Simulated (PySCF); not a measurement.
```xyz
12
charge 0, multiplicity 1
O    -2.8222    0.4073   -0.9768
C    -2.4669   -0.6963   -0.6263
C    -1.1402   -1.0260   -0.1006
C    -0.2196   -0.0512    0.0203
O     1.0043   -0.2514    0.5003
Si    2.2969    0.8391    0.4876
H    -3.1710   -1.5645   -0.6923
H    -0.9073   -2.0539    0.1868
H    -0.4884    0.9730   -0.2799
H     3.1136    0.5213    1.6854
H     1.7485    2.2254    0.5447
H     3.0893    0.6482   -0.7589
```

What structure does this define?

Formula C₃H₆O₂Si. Its SMILES string is `O=C/C=C/O[SiH3]`. It has no ring. Among its groups: aldehyde, alkene, Si–H bond, Si–O bond. This geometry has C1 symmetry. Coordination: 3 C trigonal planar; 1 O bent; 1 Si tetrahedral.

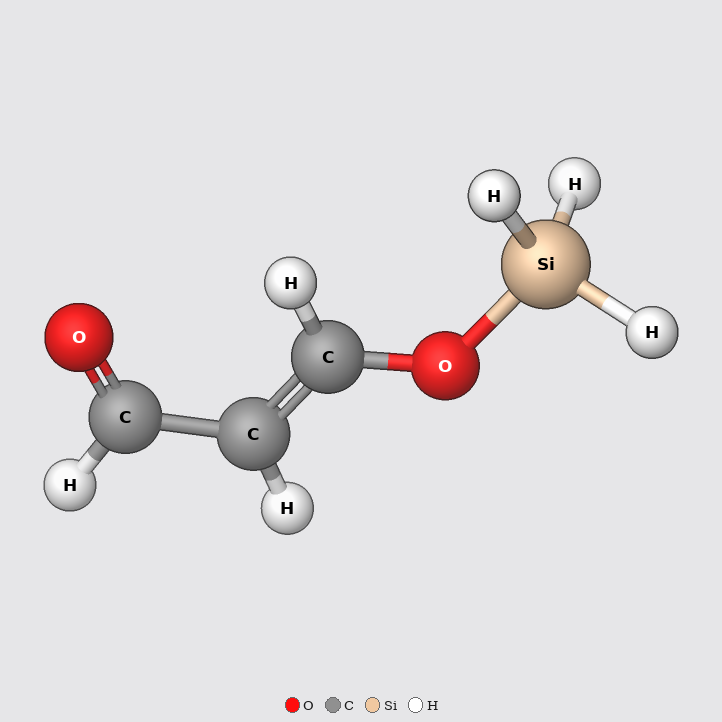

Simulated data, not a measurement (program: PySCF).

Timing: the PySCF run behind this (12 atoms in its input) took 47 s (wall time) on one thread of Arm Neoverse V1, with a peak memory of 0.63 GiB. The host was shared with other jobs.
